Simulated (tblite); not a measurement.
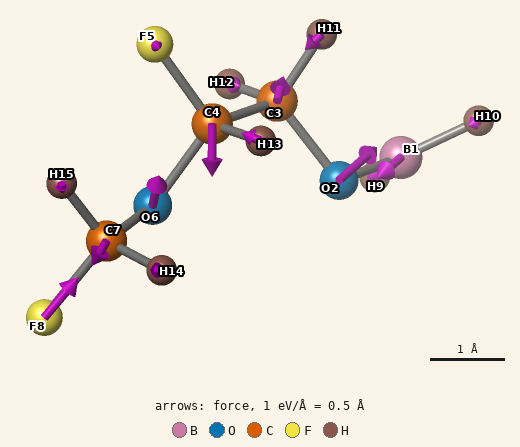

Starting geometry of C₃H₇BF₂O₂ with the computed forces as purple arrows. A ball-and-stick model, seen from a free direction.

Theory: tblite 0.8.0, GFN2-xTB geometry optimisation, gas phase. 

Question: Is this structure relaxed? If not, where do the atoms go?

Answer: It isn't relaxed: the largest force vector, on O2, is 2.04 eV/Å. The final displacements follow the starting forces only in part (cosine between the two patterns 0.34). The largest move after the best rigid fit is that of H15, 2.08 Å. Largest moves by element: H 2.08 Å, F 1.96 Å, O 0.78 Å, B 0.60 Å, C 0.50 Å. Among the contacts that change: B1–O2 1.458 → 1.327 Å, O6–C7 1.415 → 1.380 Å, C4–O6 1.416 → 1.385 Å, C3–H11 1.126 → 1.096 Å. Bond angles that change, for instance: B1–O2–C3 109.8° → 124.4°, C4–O6–C7 109.8° → 115.5°, O2–B1–H10 120.5° → 114.9°. Groups turn about O6–C7 by about 115°, B1–O2 by about 90°, O2–C3 by about 75°. The energy falls by 33.5 kcal/mol in 153 geometry steps. The run took 1.4 s on 1 thread of Arm Neoverse N1 (shared host).
